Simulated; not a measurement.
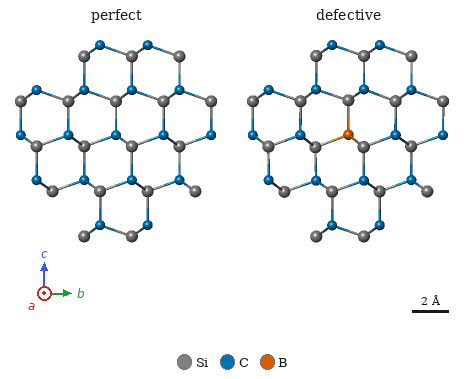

Left: perfect SiC. Right: the same region with one point defect, after relaxing the atoms in a supercell of 256 sites. Style: ball-and-stick. Shown: the atoms within 6.0 Å of one point, in a slice 3.4 Å thick across the line of sight, along the a axis.

Level of theory: DFT, PBEsol, PAW, plane waves. (plane-wave cutoff 420 eV; k-point mesh 1 × 1 × 1; mesh shifted by (0.25, 0.25, 0.25); collinear spin) Fermi-Dirac smearing of 0.01 eV. A uniform background neutralises the charged cell. The axes drawn are those of the host's conventional cell.

**What kind of defect was made?**

A carbon atom is replaced by boron.

The charge state of the cell is +1.

**How does the lattice respond?**

In the host the C atom has 4 Si at 1.88 to 1.89 Å; the B atom ends with 4 Si at 1.92 to 1.98 Å. Of the host's atoms, a silicon atom moves furthest from its site, by 0.08 Å. The cell ends without a net magnetic moment.

Limits of the set-up: the cell is charged, on a uniform background, and energies carry no finite-size correction.

Timing: the PBEsol relaxation behind this (256 atoms in its input) needed 31 s of wall time on one NVIDIA GB200 GPU, with 8 threads of Arm Neoverse V2. The machine was shared with other jobs. The program was a development build.
